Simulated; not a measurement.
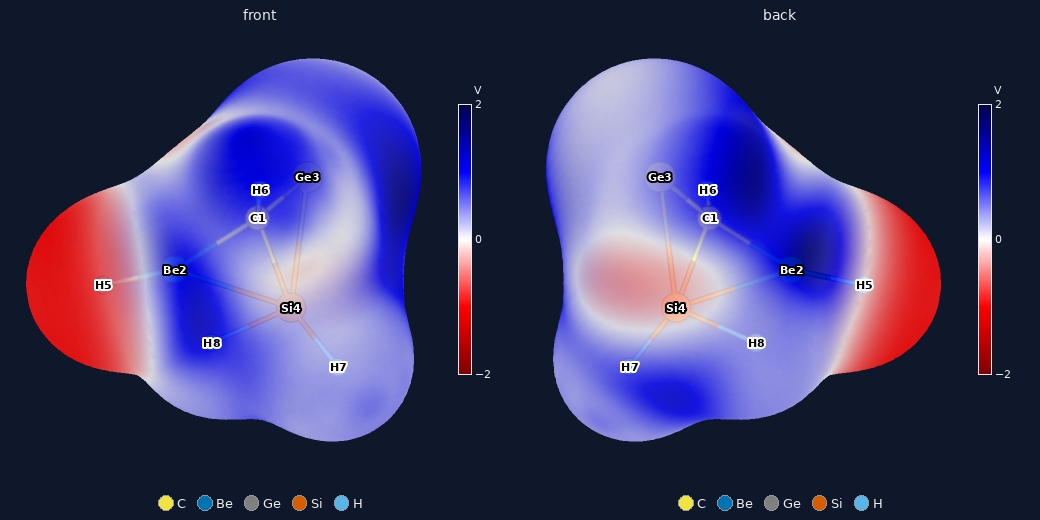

CH4BeGeSi. The molecular electrostatic potential painted on the density surface at 0.002 e/bohr³, seen from the front and from behind; red is negative and blue positive.

Geometry: B3LYP-D3(BJ)/def2-SVP.

The calculation used isolated molecule in a Gaussian basis; Kohn-Sham density functional theory, functional PBE0.

```yaml
atoms:
  - { symbol: C, position_ang: [-1.3561, 0.1930, -0.1851] }
  - { symbol: Be, position_ang: [-1.3904, -0.0960, 1.5033] }
  - { symbol: Ge, position_ang: [-2.7227, -0.4263, -1.3962] }
  - { symbol: Si, position_ang: [-1.1264, -1.7050, -0.1245] }
  - { symbol: H, position_ang: [-1.4186, 0.2380, 2.7929] }
  - { symbol: H, position_ang: [-0.7975, 1.1250, -0.3542] }
  - { symbol: H, position_ang: [0.1893, -2.3607, -0.3820] }
  - { symbol: H, position_ang: [-1.3623, -1.8388, 1.3943] }
```

**Where is the surface potential most negative and most positive?**

The most negative region (about −0.9 V) lies over H5, the most positive (about +1.6 V) over Be2 and Ge3.

**How polar is the molecule by this calculation?**

Its dipole moment is 1.83 D.

Timing: the run behind this (8 atoms in its input) took 6 s of wall time on 2 threads of Arm Neoverse V2. Command: `dft run input.yaml --threads 2 --pin off --max-ram 4350MiB --events-out events.jsonl --progress --plain --runs-dir runs`. The host was shared with other jobs. The program was a development build.
